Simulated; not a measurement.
Molecular dynamics, with input and output: SiNH6BrO (part 5 of 5)

The same run, continued: SiNH6BrO; RKS BHLYP-D4/def2-SVP. It belongs to a series of runs on one base structure; here: dynamics from the highest image of the converged band.

Geometry of the input (Å):
```
Si -0.2411  -0.1465  -0.8042
Br 2.2062  -0.4385  -0.4740
H  -1.4977  0.6673  -0.8548
H  0.0837  -0.1291  -2.2483
O  -0.7303  -1.5911  -0.1745
H  0.6543  0.3213  1.5442
N  0.0196  0.8503  0.9544
H  -0.0551  -2.2670  -0.1766
H  -0.8774  0.9684  1.4152
H  0.4379  1.7648  0.8185
```

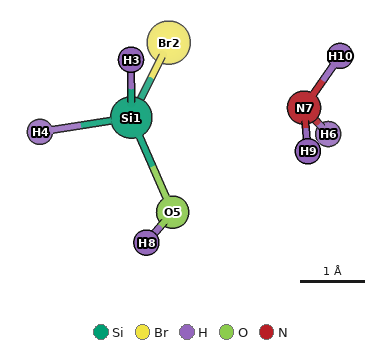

Fig. 1: The geometry at step 167 of the log (ball-and-stick view, seen at a tilt; atoms are numbered from 1 in the order of the input).

## Trajectory as extended XYZ, continued
```
10
Properties=species:S:1:pos:R:3:forces:R:3 step=134 time_fs=67.0 energy=-81545.17416 temperature=569.1
Si    0.0407   -0.3536   -0.9822   -1.4428  -0.4190   0.6587
Br    2.1761   -0.3916   -0.5205    0.8981   0.0062   0.1302
H    -0.4457    1.0141   -1.1649    0.0287   0.0679  -0.3540
H    -0.0441   -1.0764   -2.2778    0.0466   0.1163  -0.1145
O    -0.8678   -1.3330    0.0317    0.1248   0.2608  -0.3214
H     0.4841    0.2429    1.9081   -0.0424  -0.2339   0.1162
N    -0.1464    0.7478    1.3038    0.7477   0.1535   0.0414
H    -1.4432   -1.9275   -0.4326   -0.0201  -0.3626  -0.2093
H    -1.0425    0.7878    1.7635   -0.1353   0.0908  -0.0844
H     0.2552    1.6686    1.2199   -0.2054   0.3198   0.1371
10
Properties=species:S:1:pos:R:3:forces:R:3 step=137 time_fs=68.5 energy=-81545.11078 temperature=510.4
Si    0.0421   -0.3648   -0.9835   -1.3502  -0.2488   0.5104
Br    2.1790   -0.3898   -0.5221    0.8097  -0.0124   0.1372
H    -0.4512    0.9971   -1.1973    0.0578   0.0906  -0.2534
H    -0.0473   -1.0885   -2.2772    0.0742   0.0660  -0.1167
O    -0.8759   -1.3268    0.0290    1.5650   1.3887   0.7925
H     0.4693    0.2200    1.9449   -0.4876   0.3621  -0.5403
N    -0.1511    0.7488    1.3139    1.9267  -0.0579   0.3321
H    -1.4886   -1.8387   -0.4187   -1.5240  -1.6374  -1.2416
H    -1.0313    0.7909    1.7703   -0.9312   0.0693   0.2150
H     0.2394    1.6834    1.2581   -0.1405  -0.0202   0.1648
10
Properties=species:S:1:pos:R:3:forces:R:3 step=140 time_fs=70.0 energy=-81545.13938 temperature=536.2
Si    0.0424   -0.3762   -0.9844   -1.2214  -0.0243   0.2327
Br    2.1821   -0.3880   -0.5236    0.7141  -0.0295   0.1453
H    -0.4555    0.9820   -1.2352    0.0946   0.0698  -0.1330
H    -0.0488   -1.0992   -2.2791    0.1068   0.0237  -0.0960
O    -0.8822   -1.3189    0.0272    0.4330   0.2780   0.1592
H     0.4449    0.2042    1.9709   -0.4565   0.5573  -0.7071
N    -0.1529    0.7498    1.3244    1.6447   0.1049   0.6278
H    -1.5621   -1.7809   -0.4281   -0.4881  -0.6833  -0.4405
H    -1.0386    0.7954    1.7810   -0.7929  -0.0133   0.0516
H     0.2205    1.6979    1.2997   -0.0343  -0.2834   0.1598
10
Properties=species:S:1:pos:R:3:forces:R:3 step=142 time_fs=71.0 energy=-81545.13758 temperature=534.2
Si    0.0421   -0.3838   -0.9849   -1.1204   0.1428  -0.0032
Br    2.1843   -0.3868   -0.5246    0.6470  -0.0403   0.1516
H    -0.4572    0.9728   -1.2622    0.1197   0.0377  -0.0456
H    -0.0486   -1.1060   -2.2815    0.1279  -0.0004  -0.0679
O    -0.8859   -1.3134    0.0262   -1.0220  -0.7156  -0.5902
H     0.4231    0.2001    1.9800   -0.1671   0.4031  -0.4925
N    -0.1527    0.7505    1.3320    0.7024   0.3862   0.7304
H    -1.6188   -1.7523   -0.4410    0.8959   0.2084   0.4484
H    -1.0532    0.7984    1.7889   -0.2530  -0.0919  -0.2689
H     0.2074    1.7046    1.3294    0.0696  -0.3300   0.1379
10
Properties=species:S:1:pos:R:3:forces:R:3 step=145 time_fs=72.5 energy=-81545.05751 temperature=458.4
Si    0.0409   -0.3951   -0.9857   -0.9363   0.3857  -0.3590
Br    2.1877   -0.3850   -0.5260    0.5368  -0.0573   0.1610
H    -0.4576    0.9595   -1.3032    0.1478  -0.0190   0.0883
H    -0.0459   -1.1162   -2.2863    0.1496  -0.0343  -0.0062
O    -0.8929   -1.3059    0.0239   -2.2681  -1.3631  -1.0566
H     0.3888    0.2000    1.9862    0.4568  -0.1243   0.1411
N    -0.1517    0.7521    1.3443   -0.8797   0.8944   0.5119
H    -1.6853   -1.7046   -0.4511    2.0381   0.7249   1.1015
H    -1.0780    0.8009    1.7952    0.5070  -0.1978  -0.6766
H     0.1894    1.7089    1.3764    0.2481  -0.2091   0.0944
10
Properties=species:S:1:pos:R:3:forces:R:3 step=148 time_fs=74.0 energy=-81545.06026 temperature=460.7
Si    0.0390   -0.4061   -0.9868   -0.6993   0.5774  -0.6446
Br    2.1913   -0.3832   -0.5275    0.4141  -0.0764   0.1683
H    -0.4549    0.9458   -1.3423    0.1525  -0.0589   0.2119
H    -0.0401   -1.1272   -2.2911    0.1535  -0.0679   0.0659
O    -0.9027   -1.3002    0.0203   -1.8647  -1.0765  -0.6443
H     0.3638    0.1975    1.9950    0.7947  -0.5003   0.5543
N    -0.1520    0.7551    1.3573   -1.5365   1.0943   0.1536
H    -1.7106   -1.6428   -0.4389    1.5379   0.3501   0.8050
H    -1.0929    0.7993    1.7874    0.6573  -0.2503  -0.7285
H     0.1767    1.7088    1.4253    0.3905   0.0085   0.0584
10
Properties=species:S:1:pos:R:3:forces:R:3 step=151 time_fs=75.5 energy=-81545.09243 temperature=490.4
Si    0.0366   -0.4166   -0.9884   -0.4132   0.6884  -0.8366
Br    2.1950   -0.3814   -0.5288    0.2847  -0.0968   0.1738
H    -0.4489    0.9310   -1.3770    0.1267  -0.0574   0.3089
H    -0.0309   -1.1397   -2.2946    0.1413  -0.1005   0.1281
O    -0.9149   -1.2960    0.0159    0.2413  -0.2045   0.5501
H     0.3548    0.1853    2.0146    0.4670  -0.2459   0.2290
N    -0.1545    0.7597    1.3706   -0.7092   0.7145   0.1729
H    -1.7056   -1.5743   -0.4109   -0.6551  -0.5614  -0.3313
H    -1.0948    0.7924    1.7646    0.1050  -0.2435  -0.4238
H     0.1721    1.7088    1.4756    0.4116   0.1070   0.0290
10
Properties=species:S:1:pos:R:3:forces:R:3 step=153 time_fs=76.5 energy=-81545.04918 temperature=450.2
Si    0.0348   -0.4234   -0.9898   -0.2131   0.7140  -0.9282
Br    2.1974   -0.3802   -0.5297    0.2008  -0.1097   0.1776
H    -0.4434    0.9204   -1.3965    0.0937  -0.0273   0.3517
H    -0.0231   -1.1491   -2.2954    0.1283  -0.1200   0.1533
O    -0.9231   -1.2933    0.0133    1.6848   0.2341   1.2989
H     0.3549    0.1738    2.0308    0.0509   0.1216  -0.2064
N    -0.1568    0.7634    1.3796    0.3303   0.3634   0.3304
H    -1.7068   -1.5340   -0.3944   -2.1457  -1.0051  -1.0425
H    -1.0939    0.7848    1.7438   -0.4604  -0.2173  -0.1357
H     0.1740    1.7099    1.5095    0.3304   0.0463   0.0009
10
Properties=species:S:1:pos:R:3:forces:R:3 step=156 time_fs=78.0 energy=-81545.05474 temperature=455.0
Si    0.0320   -0.4331   -0.9924    0.0616   0.6902  -1.0328
Br    2.2012   -0.3785   -0.5310    0.0870  -0.1262   0.1848
H    -0.4336    0.9042   -1.4194    0.0296   0.0572   0.3769
H    -0.0092   -1.1655   -2.2939    0.1064  -0.1430   0.1563
O    -0.9335   -1.2892    0.0107    1.0065  -0.0622   1.0077
H     0.3549    0.1596    2.0506   -0.4288   0.4892  -0.6539
N    -0.1597    0.7694    1.3936    1.4462   0.0993   0.5558
H    -1.7459   -1.4908   -0.3876   -1.5064  -0.6996  -0.6619
H    -1.1021    0.7698    1.7109   -0.8966  -0.1592   0.1282
H     0.1822    1.7119    1.5602    0.0945  -0.1456  -0.0609
10
Properties=species:S:1:pos:R:3:forces:R:3 step=159 time_fs=79.5 energy=-81545.06951 temperature=468.7
Si    0.0292   -0.4422   -0.9959    0.2828   0.6146  -1.0778
Br    2.2050   -0.3768   -0.5322   -0.0137  -0.1398   0.1934
H    -0.4231    0.8893   -1.4342   -0.0396   0.1609   0.3601
H     0.0071   -1.1850   -2.2891    0.0794  -0.1564   0.1251
O    -0.9427   -1.2851    0.0095   -1.5137  -0.6702  -0.0495
H     0.3464    0.1551    2.0571   -0.4854   0.3579  -0.5786
N    -0.1606    0.7756    1.4084    1.1133   0.1854   0.5954
H    -1.8144   -1.4622   -0.3938    1.0251  -0.0611   0.4918
H    -1.1277    0.7513    1.6801   -0.2850  -0.0534   0.0605
H     0.1925    1.7110    1.6096   -0.1633  -0.2380  -0.1204
10
Properties=species:S:1:pos:R:3:forces:R:3 step=162 time_fs=81.0 energy=-81545.01591 temperature=418.1
Si    0.0266   -0.4509   -1.0002    0.4506   0.5076  -1.0210
Br    2.2088   -0.3752   -0.5334   -0.1104  -0.1522   0.2014
H    -0.4134    0.8777   -1.4414   -0.1002   0.2381   0.3177
H     0.0250   -1.2078   -2.2817    0.0425  -0.1551   0.0802
O    -0.9538   -1.2820    0.0083   -2.5978  -0.7962  -0.4600
H     0.3281    0.1575    2.0519   -0.1419  -0.2374  -0.0467
N    -0.1598    0.7822    1.4242   -0.1171   0.4431   0.1943
H    -1.8633   -1.4358   -0.3908    2.1700   0.1377   0.9308
H    -1.1588    0.7318    1.6505    0.7244   0.1089  -0.0635
H     0.1993    1.7053    1.6565   -0.3201  -0.0945  -0.1332
10
Properties=species:S:1:pos:R:3:forces:R:3 step=164 time_fs=82.0 energy=-81545.01867 temperature=420.7
Si    0.0251   -0.4564   -1.0036    0.5313   0.4288  -0.9237
Br    2.2114   -0.3741   -0.5342   -0.1755  -0.1602   0.2054
H    -0.4081    0.8728   -1.4423   -0.1300   0.2543   0.2838
H     0.0375   -1.2248   -2.2757    0.0126  -0.1430   0.0515
O    -0.9631   -1.2804    0.0072   -2.2149  -0.6352  -0.3353
H     0.3137    0.1571    2.0471    0.1437  -0.6772   0.3417
N    -0.1592    0.7869    1.4348   -0.7804   0.5667  -0.2264
H    -1.8714   -1.4167   -0.3782    1.8531   0.0559   0.7683
H    -1.1723    0.7199    1.6303    1.1094   0.2152  -0.0616
H     0.2003    1.7002    1.6862   -0.3493   0.0946  -0.1037
10
Properties=species:S:1:pos:R:3:forces:R:3 step=167 time_fs=83.5 energy=-81545.05786 temperature=457.1
Si    0.0231   -0.4645   -1.0091    0.5961   0.3191  -0.7226
Br    2.2151   -0.3725   -0.5353   -0.2733  -0.1716   0.2085
H    -0.4026    0.8699   -1.4387   -0.1523   0.2118   0.2329
H     0.0564   -1.2529   -2.2658   -0.0367  -0.1044   0.0184
O    -0.9792   -1.2788    0.0052    0.0213  -0.1591   0.3899
H     0.2949    0.1440    2.0464    0.2667  -0.8316   0.4717
N    -0.1594    0.7946    1.4505   -0.7663   0.3532  -0.5571
H    -1.8547   -1.3878   -0.3472   -0.2472  -0.2630  -0.0791
H    -1.1731    0.7061    1.5990    0.9137   0.3079   0.0592
H     0.1956    1.6948    1.7290   -0.3220   0.3377  -0.0217
10
Properties=species:S:1:pos:R:3:forces:R:3 step=170 time_fs=85.0 energy=-81545.01624 temperature=418.5
Si    0.0216   -0.4723   -1.0152    0.5792   0.2397  -0.5214
Br    2.2188   -0.3710   -0.5363   -0.3649  -0.1815   0.2088
H    -0.4002    0.8714   -1.4300   -0.1457   0.1016   0.1818
H     0.0745   -1.2832   -2.2555   -0.0835  -0.0424  -0.0039
O    -0.9953   -1.2774    0.0038    2.5478   0.2427   1.1198
H     0.2812    0.1143    2.0548   -0.0395  -0.1990  -0.0025
N    -0.1607    0.8029    1.4654    0.4903  -0.2730  -0.2974
H    -1.8442   -1.3644   -0.3181   -2.5964  -0.4958  -0.9437
H    -1.1555    0.6987    1.5691   -0.0976   0.2774   0.2157
H     0.1839    1.6962    1.7713   -0.2898   0.3302   0.0430
10
Properties=species:S:1:pos:R:3:forces:R:3 step=173 time_fs=86.5 energy=-81545.03427 temperature=434.7
Si    0.0206   -0.4799   -1.0218    0.4855   0.1939  -0.3640
Br    2.2223   -0.3695   -0.5373   -0.4442  -0.1892   0.2065
H    -0.4010    0.8751   -1.4175   -0.1149  -0.0353   0.1230
H     0.0908   -1.3144   -2.2454   -0.1208   0.0352  -0.0239
O    -1.0083   -1.2757    0.0037    1.4808   0.1772   0.5721
H     0.2667    0.0806    2.0632   -0.3323   0.5559  -0.4599
N    -0.1612    0.8107    1.4798    1.6894  -0.7036   0.1100
H    -1.8829   -1.3509   -0.3069   -1.3251  -0.2911  -0.4843
H    -1.1400    0.6972    1.5436   -1.0384   0.1856   0.2720
H     0.1660    1.7044    1.8145   -0.2799   0.0715   0.0485
10
Properties=species:S:1:pos:R:3:forces:R:3 step=175 time_fs=87.5 energy=-81545.03641 temperature=436.6
Si    0.0201   -0.4849   -1.0263    0.3993   0.1692  -0.2702
Br    2.2246   -0.3685   -0.5379   -0.4924  -0.1937   0.2031
H    -0.4029    0.8773   -1.4076   -0.0881  -0.1193   0.0778
H     0.1003   -1.3348   -2.2388   -0.1403   0.0885  -0.0375
O    -1.0157   -1.2744    0.0042   -0.2960   0.0422  -0.0843
H     0.2534    0.0636    2.0639   -0.3548   0.7942  -0.5185
N    -0.1601    0.8154    1.4895    1.6442  -0.7366   0.2240
H    -1.9269   -1.3458   -0.3061    0.5930  -0.0830   0.1305
H    -1.1407    0.6985    1.5298   -1.0059   0.1719   0.2390
H     0.1506    1.7110    1.8439   -0.2589  -0.1336   0.0361
10
Properties=species:S:1:pos:R:3:forces:R:3 step=178 time_fs=89.0 energy=-81544.98219 temperature=385.3
Si    0.0196   -0.4923   -1.0332    0.2641   0.1077  -0.1004
Br    2.2280   -0.3671   -0.5388   -0.5649  -0.2011   0.1946
H    -0.4073    0.8783   -1.3914   -0.0510  -0.2075   0.0026
H     0.1120   -1.3638   -2.2297   -0.1632   0.1594  -0.0579
O    -1.0274   -1.2725    0.0047   -1.7226  -0.0215  -0.6184
H     0.2277    0.0520    2.0564   -0.1110   0.5845  -0.1933
N    -0.1567    0.8215    1.5042    0.3214  -0.4038  -0.0240
H    -1.9788   -1.3392   -0.3016    2.2320   0.0814   0.5828
H    -1.1576    0.7038    1.5133   -0.0382   0.2331   0.1751
H     0.1232    1.7182    1.8885   -0.1667  -0.3322   0.0388
10
Properties=species:S:1:pos:R:3:forces:R:3 step=181 time_fs=90.5 energy=-81544.97417 temperature=377.2
Si    0.0193   -0.4996   -1.0402    0.1395  -0.0079   0.1326
Br    2.2312   -0.3658   -0.5397   -0.6426  -0.2102   0.1814
H    -0.4128    0.8749   -1.3753   -0.0276  -0.2299  -0.0775
H     0.1202   -1.3894   -2.2219   -0.1783   0.2089  -0.0809
O    -1.0412   -1.2705    0.0044   -1.0734   0.1056  -0.5651
H     0.1999    0.0522    2.0452    0.2926  -0.1125   0.4029
N    -0.1528    0.8270    1.5189   -1.1829   0.2621  -0.6335
H    -1.9860   -1.3312   -0.2856    1.7940   0.0623   0.3984
H    -1.1754    0.7140    1.5006    0.8844   0.2559   0.1497
H     0.0923    1.7185    1.9341   -0.0057  -0.3342   0.0921
10
Properties=species:S:1:pos:R:3:forces:R:3 step=184 time_fs=92.0 energy=-81544.96794 temperature=370.3
Si    0.0192   -0.5070   -1.0471    0.0330  -0.1648   0.4035
Br    2.2342   -0.3645   -0.5405   -0.7248  -0.2216   0.1639
H    -0.4189    0.8667   -1.3608   -0.0209  -0.1816  -0.1569
H     0.1245   -1.4105   -2.2158   -0.1832   0.2304  -0.1103
O    -1.0562   -1.2684    0.0034    1.5618   0.3660   0.0017
H     0.1780    0.0503    2.0422    0.4867  -0.5445   0.7270
N    -0.1506    0.8329    1.5327   -1.6341   0.6431  -1.0022
H    -1.9579   -1.3220   -0.2619   -0.6385  -0.0889  -0.3235
H    -1.1756    0.7295    1.4911    0.9453   0.1578   0.1186
H     0.0612    1.7119    1.9818    0.1747  -0.1958   0.1782
10
Properties=species:S:1:pos:R:3:forces:R:3 step=186 time_fs=93.0 energy=-81544.92006 temperature=325.3
Si    0.0191   -0.5119   -1.0515   -0.0277  -0.2683   0.5699
Br    2.2361   -0.3637   -0.5410   -0.7788  -0.2305   0.1505
H    -0.4232    0.8590   -1.3529   -0.0224  -0.1172  -0.2065
H     0.1252   -1.4218   -2.2131   -0.1789   0.2293  -0.1347
O    -1.0653   -1.2668    0.0027    3.4301   0.5169   0.4072
H     0.1689    0.0432    2.0485    0.3785  -0.3489   0.5892
N    -0.1505    0.8374    1.5410   -1.1449   0.4693  -0.8511
H    -1.9432   -1.3168   -0.2489   -2.3854  -0.1828  -0.8124
H    -1.1645    0.7419    1.4863    0.4582   0.0341   0.0691
H     0.0424    1.7049    2.0156    0.2715  -0.1019   0.2188
10
Properties=species:S:1:pos:R:3:forces:R:3 step=189 time_fs=94.5 energy=-81544.92081 temperature=325.2
Si    0.0189   -0.5195   -1.0578   -0.1044  -0.3808   0.7471
Br    2.2388   -0.3625   -0.5417   -0.8537  -0.2449   0.1287
H    -0.4302    0.8456   -1.3449   -0.0238   0.0028  -0.2711
H     0.1231   -1.4348   -2.2114   -0.1594   0.2094  -0.1770
O    -1.0751   -1.2637    0.0021    3.0124   0.4897   0.2029
H     0.1614    0.0279    2.0673    0.0221   0.3592   0.0725
N    -0.1516    0.8446    1.5525    0.2580  -0.0707  -0.1796
H    -1.9629   -1.3120   -0.2437   -1.8235  -0.1189  -0.6615
H    -1.1421    0.7606    1.4800   -0.6642  -0.1732  -0.0421
H     0.0192    1.6927    2.0701    0.3366  -0.0727   0.1802
10
Properties=species:S:1:pos:R:3:forces:R:3 step=192 time_fs=96.0 energy=-81544.91089 temperature=315.6
Si    0.0187   -0.5274   -1.0635   -0.1635  -0.4132   0.8258
Br    2.2412   -0.3614   -0.5424   -0.9233  -0.2611   0.1059
H    -0.4376    0.8322   -1.3427   -0.0137   0.1037  -0.3127
H     0.1176   -1.4432   -2.2135   -0.1288   0.1771  -0.2108
O    -1.0811   -1.2600    0.0017    0.2453   0.2835  -0.5144
H     0.1544    0.0199    2.0878   -0.2474   0.7881  -0.3262
N    -0.1524    0.8517    1.5637    1.0499  -0.3023   0.4645
H    -2.0181   -1.3096   -0.2518    1.0388   0.0726   0.0702
H    -1.1330    0.7757    1.4729   -1.1476  -0.2776  -0.0988
H     0.0030    1.6787    2.1282    0.2904  -0.1706  -0.0036
10
Properties=species:S:1:pos:R:3:forces:R:3 step=195 time_fs=97.5 energy=-81544.86141 temperature=268.8
Si    0.0183   -0.5356   -1.0686   -0.2074  -0.3629   0.8347
Br    2.2434   -0.3603   -0.5430   -0.9957  -0.2805   0.0828
H    -0.4452    0.8210   -1.3471    0.0139   0.1373  -0.3186
H     0.1093   -1.4479   -2.2202   -0.0958   0.1436  -0.2129
O    -1.0865   -1.2559    0.0006   -1.0387   0.1669  -0.8239
H     0.1426    0.0276    2.1020   -0.2641   0.5350  -0.3467
N    -0.1517    0.8584    1.5756    0.3779  -0.0502   0.6187
H    -2.0537   -1.3058   -0.2591    2.3832   0.1597   0.3973
H    -1.1463    0.7852    1.4639   -0.3459  -0.2177   0.0071
H    -0.0071    1.6610    2.1862    0.1725  -0.2310  -0.2384
10
Properties=species:S:1:pos:R:3:forces:R:3 step=197 time_fs=98.5 energy=-81544.87407 temperature=280.5
Si    0.0180   -0.5412   -1.0716   -0.2285  -0.2905   0.8135
Br    2.2448   -0.3597   -0.5434   -1.0472  -0.2954   0.0675
H    -0.4502    0.8150   -1.3539    0.0422   0.1142  -0.3005
H     0.1026   -1.4492   -2.2271   -0.0752   0.1246  -0.1903
O    -1.0909   -1.2530   -0.0007   -0.7208   0.1713  -0.7563
H     0.1315    0.0396    2.1073   -0.1483   0.0368  -0.1693
N    -0.1509    0.8628    1.5840   -0.4242   0.3027   0.4331
H    -2.0508   -1.3015   -0.2596    2.0918   0.1405   0.3238
H    -1.1606    0.7888    1.4578    0.4226  -0.1303   0.1299
H    -0.0115    1.6466    2.2224    0.0878  -0.1740  -0.3513
10
Properties=species:S:1:pos:R:3:forces:R:3 step=200 time_fs=100.0 energy=-81544.89139 temperature=296.1
Si    0.0173   -0.5499   -1.0756   -0.2394  -0.1379   0.7366
Br    2.2465   -0.3588   -0.5441   -1.1275  -0.3200   0.0452
H    -0.4569    0.8080   -1.3694    0.0930   0.0286  -0.2449
H     0.0912   -1.4490   -2.2409   -0.0470   0.1018  -0.1226
O    -1.0979   -1.2485   -0.0034    1.4656   0.2854  -0.2291
H     0.1128    0.0564    2.1130    0.0735  -0.7711   0.1414
N    -0.1503    0.8698    1.5972   -1.1947   0.7434   0.0276
H    -2.0132   -1.2928   -0.2558   -0.0784   0.0113  -0.2263
H    -1.1730    0.7921    1.4514    1.0644  -0.0040   0.2606
H    -0.0168    1.6224    2.2702   -0.0094   0.0626  -0.3884
```

## Summary

| quantity | value |
| --- | --- |
| outcome | finished |
| mean temperature over the second half | 460 K |
| trajectory | 200 steps, 100 fs |
| ensemble | nve |
| temperature in the input | 300.0 K |
| time step | 0.5 fs |
| potential energy (last step) | −81544.8916 eV |
| mean-field energy (last step) | −81544.6330 eV |
| largest force (length of the vector) (last step) | 1.511 eV/Å |
| hardware | 2 threads of Arm Neoverse V1, 24 GiB of memory available, shared host |
| wall time | 11 min (CPU time 21 min) |
| peak memory | 0.25 GiB |

## Remarks

So short a trajectory is not equilibrated.
